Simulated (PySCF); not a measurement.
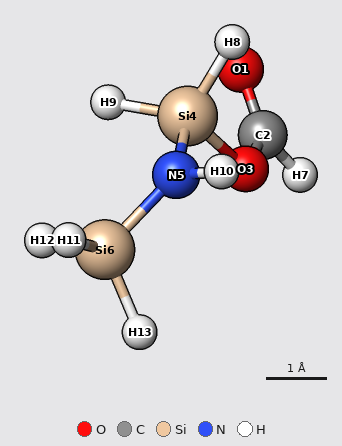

The structure as given in the input (ball-and-stick view, seen at a tilt; atoms are numbered from 1 in the order of the input).

## Two runs on CH₇NO₂Si₂

System: CH₇NO₂Si₂.
Method of the first run: GIAO PBE0/6-31G NMR shielding, non-relativistic, gas phase (PySCF 2.14.0).

The geometry comes from this level: PBE0-D3(BJ)/def2-SVP. Text and figures count atoms from 1; the logs count them from 0 in places.

## Input, the first run
```
{"job": {"kind": "nmr", "xc": "PBE0", "basis": "6-31G", "pop": true}, "charge": 0, "multiplicity": 1}
O      3.310354    -0.179156    -0.361209
C      2.770134     0.488536     0.478287
O      1.460753     0.677004     0.557214
Si     0.446825    -0.088203    -0.617416
N     -1.179229     0.342385    -0.258995
Si    -2.279099    -0.423962     0.862739
H      3.308254     1.026493     1.287739
H      0.825394     0.450774    -1.947287
H      0.609933    -1.554371    -0.470743
H     -1.488313     1.232588    -0.642356
H     -3.616173    -0.632795     0.228242
H     -1.675697    -1.738814     1.224857
H     -2.487561     0.382487     2.104998
```

The first line tells a small driver script what to run in PySCF; the rest is the geometry in Å.

Command:
```bash
OMP_NUM_THREADS=1 python <driver script> task.json out
```

Hardware: 1 CPU thread, shared host.

## Output (the first run)
```
coarse grid: 11912 points
cycle   1  E = -825.7243175081  dE =  8.514e-01  |g| = 9.625e-01  |ddm| = 3.431e+00
cycle   2  E = -825.3318674350  dE =  3.925e-01  |g| = 1.705e+00  |ddm| = 2.318e+00
cycle   3  E = -825.9015428615  dE = -5.697e-01  |g| = 3.046e-01  |ddm| = 1.618e+00
cycle   4  E = -825.9190239517  dE = -1.748e-02  |g| = 7.176e-02  |ddm| = 3.003e-01
cycle   5  E = -825.9199976167  dE = -9.737e-04  |g| = 1.200e-02  |ddm| = 6.431e-02
cycle   6  E = -825.9200350927  dE = -3.748e-05  |g| = 3.658e-03  |ddm| = 1.531e-02
cycle   7  E = -825.9200375821  dE = -2.489e-06  |g| = 1.646e-03  |ddm| = 4.150e-03
final grid: 106072 points
cycle   8  E = -825.8517336190  dE =  8.340e-06  |g| = 1.179e-02  |ddm| = 1.644e-02
cycle   9  E = -825.8516801817  dE =  5.344e-05  |g| = 2.009e-02  |ddm| = 2.414e-02
cycle  10  E = -825.8517609188  dE = -8.074e-05  |g| = 2.168e-03  |ddm| = 1.594e-02
cycle  11  E = -825.8517618280  dE = -9.092e-07  |g| = 1.217e-04  |ddm| = 1.758e-03
cycle  12  E = -825.8517618317  dE = -3.680e-09  |g| = 4.343e-05  |ddm| = 2.002e-04
cycle  13  E = -825.8517618321  dE = -4.209e-10  |g| = 2.053e-05  |ddm| = 5.362e-05
converged SCF energy = -825.8517618321

GIAO shielding tensors (ppm)
atom      isotropic    diamagn.    paramagn.     s11        s22        s33       span
  0 O     -124.942     396.760    -521.702   -378.937   -259.052    263.165    642.101
  1 C       44.137     248.282    -204.145    -48.632     75.655    105.389    154.021
  2 O      111.113     408.515    -297.402    -43.044    161.816    214.567    257.611
  3 Si     435.216     880.614    -445.397    400.957    440.881    463.811     62.854
  4 N      264.924     331.182     -66.258    235.054    267.760    291.957     56.902
  5 Si     466.011     879.772    -413.761    429.249    437.251    531.533    102.284
  6 H       24.099      25.334      -1.235     20.527     22.587     29.183      8.656
  7 H       26.943      30.294      -3.351     22.152     25.795     32.882     10.730
  8 H       27.085      30.615      -3.531     22.717     26.450     32.087      9.370
  9 H       33.401      32.881       0.521     23.386     29.920     46.898     23.512
 10 H       27.760      28.260      -0.500     23.327     25.774     34.177     10.850
 11 H       27.977      29.033      -1.056     23.993     27.221     32.718      8.725
 12 H       27.711      28.382      -0.671     23.240     25.914     33.979     10.739
```

The second run used a changed input.

## The two runs side by side

```tsv
quantity	the first run	the second run
outcome	converged	converged
total energy (hartree)	−825.851762	−816.064396
HOMO (eV)	−7.63	−3.97
LUMO (eV)	0.02	4.09
dipole moment (D)	2.50	2.34
shielding of O1 (ppm)	−124.9	−58.5
shielding of C2 (ppm)	44.1	123.3
shielding of O3 (ppm)	111.1	251.0
shielding of Si4 (ppm)	435.2	529.8
shielding of N5 (ppm)	264.9	371.2
shielding of Si6 (ppm)	466.0	564.0
shielding of H9 (ppm)	27.1	29.7
SCF iterations	13	13
basis functions	76	45
wall time (shared host)	7.6 s	4 s
```

Which change of the input explains these differences?

The change (lines with − go, lines with + come):
```diff
-"basis": "6-31G"
+"basis": "STO-3G"
```

The total energy of the second run is 6141.7 kcal/mol higher, which measures the change of settings and not a stability. The HOMO goes from −7.63 to −3.97 eV. The LUMO goes from 0.02 to 4.09 eV. The dipole moment goes from 2.50 to 2.34 D. Of all shieldings, the largest change is that of O3, by +139.9 ppm. The number of SCF iterations is the same. The basis functions go from 76 to 45.

## Output (the second run)
```
coarse grid: 11912 points
cycle   1  E = -815.8491102040  dE =  6.773e-01  |g| = 9.089e-01  |ddm| = 4.469e+00
cycle   2  E = -815.6493335980  dE =  1.998e-01  |g| = 1.315e+00  |ddm| = 2.640e+00
cycle   3  E = -816.0800070166  dE = -4.307e-01  |g| = 3.670e-01  |ddm| = 1.669e+00
cycle   4  E = -816.1171512878  dE = -3.714e-02  |g| = 6.911e-02  |ddm| = 5.146e-01
cycle   5  E = -816.1185295138  dE = -1.378e-03  |g| = 9.802e-03  |ddm| = 8.973e-02
cycle   6  E = -816.1185604576  dE = -3.094e-05  |g| = 1.101e-03  |ddm| = 1.409e-02
cycle   7  E = -816.1185607920  dE = -3.344e-07  |g| = 4.302e-04  |ddm| = 1.941e-03
final grid: 106072 points
cycle   8  E = -816.0643809362  dE =  2.808e-08  |g| = 7.261e-03  |ddm| = 1.746e-02
cycle   9  E = -816.0643681147  dE =  1.282e-05  |g| = 9.987e-03  |ddm| = 1.964e-02
cycle  10  E = -816.0643947556  dE = -2.664e-05  |g| = 2.030e-03  |ddm| = 1.216e-02
cycle  11  E = -816.0643959569  dE = -1.201e-06  |g| = 1.073e-04  |ddm| = 2.586e-03
cycle  12  E = -816.0643959606  dE = -3.646e-09  |g| = 2.360e-05  |ddm| = 1.623e-04
cycle  13  E = -816.0643959608  dE = -1.758e-10  |g| = 6.125e-06  |ddm| = 3.811e-05
converged SCF energy = -816.0643959608

GIAO shielding tensors (ppm)
atom      isotropic    diamagn.    paramagn.     s11        s22        s33       span
  0 O      -58.462     386.343    -444.805   -414.888   -164.756    404.257    819.145
  1 C      123.301     256.590    -133.289     38.981    154.340    176.584    137.603
  2 O      250.997     383.069    -132.072     59.289    334.724    358.979    299.690
  3 Si     529.842     869.099    -339.257    453.654    551.863    584.007    130.353
  4 N      371.160     313.941      57.220    326.860    343.036    443.585    116.726
  5 Si     564.026     867.772    -303.746    527.097    529.845    635.136    108.039
  6 H       25.127      28.300      -3.173     22.860     23.957     28.564      5.704
  7 H       29.520      32.329      -2.809     25.202     27.517     35.841     10.639
  8 H       29.671      33.566      -3.896     25.247     28.296     35.470     10.223
  9 H       35.522      32.202       3.320     23.236     32.116     51.213     27.977
 10 H       30.256      29.692       0.564     26.227     27.473     37.067     10.841
 11 H       30.490      32.068      -1.578     25.948     29.218     36.303     10.356
 12 H       30.286      30.631      -0.345     26.283     27.783     36.791     10.508
```

Hardware used for the timed runs behind this: one thread of Arm Neoverse V1. The machines were shared with other jobs.
